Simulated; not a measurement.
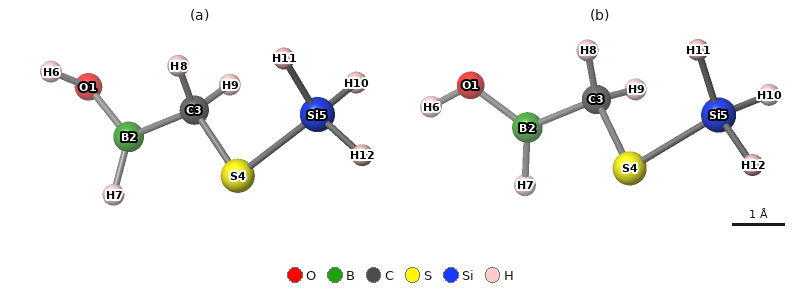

The structure of CH₇BOSSi (coarse preliminary run) before (left) and after (right) a relaxation, at one scale.

A ball-and-stick model, seen at a tilt.

The start comes from a force field.

The calculation used RKS PBE-D4/def2-SVP. (force threshold 0.03 eV/Å; at most 200 steps)

### Summarise the run.

The energy falls by 101.2 kJ/mol in 20 accepted moves (21 points after the start). The largest force component goes from 2.6 to 0.013 eV/Å. The line search rejected the trial step at point 13 of the run, counted from 0. The forces were under the threshold at step 18 (counted from 0), but the run went on from there. O1 moves most after the best rigid fit: 0.85 Å. By element the largest moves are O 0.85 Å, H 0.81 Å, S 0.24 Å, C 0.24 Å, B 0.18 Å, Si 0.09 Å. Near-neighbour distances that change, for instance: O1–B2 1.461 → 1.359 Å, C3–S4 1.757 → 1.852 Å, B2–H7 1.152 → 1.223 Å, Si5–H12 1.432 → 1.503 Å. Among the angles between lasting bonds that change: B2–C3–S4 113.5° → 107.6°, B2–O1–H6 106.6° → 112.4°, S4–Si5–H12 111.4° → 106.2°. Among other motions, groups turn about O1–B2 by about 85°, B2–C3 by about 50°. The run took 26 s on 4 threads of Intel Xeon Platinum 8488C, on a shared host.
